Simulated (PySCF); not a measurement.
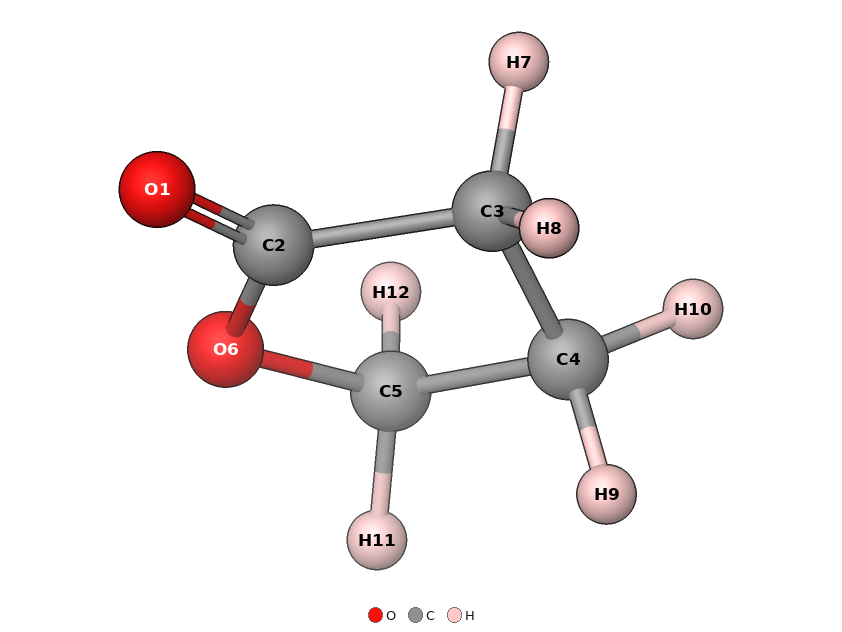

Distant atoms are faded towards the background colour. The geometry was computed by an optimisation with GFN2-xTB. No frequency run is at hand to confirm it as a minimum.

### How is the 5-membered ring C2–C3–C4–C5–O6 puckered?

It is an envelope, with C4 as the flap. The Cremer–Pople amplitude Q is 0.27 Å.

### Give the torsion angles round the ring, beginning with the bond from its second to its third atom.

25°, −27°, 18°, −1°, −16°.

Time and hardware: the PBE0/pcSseg-1 NMR shielding run behind this (12 atoms in its input) took 11 s of wall time on one thread (processor not recorded).
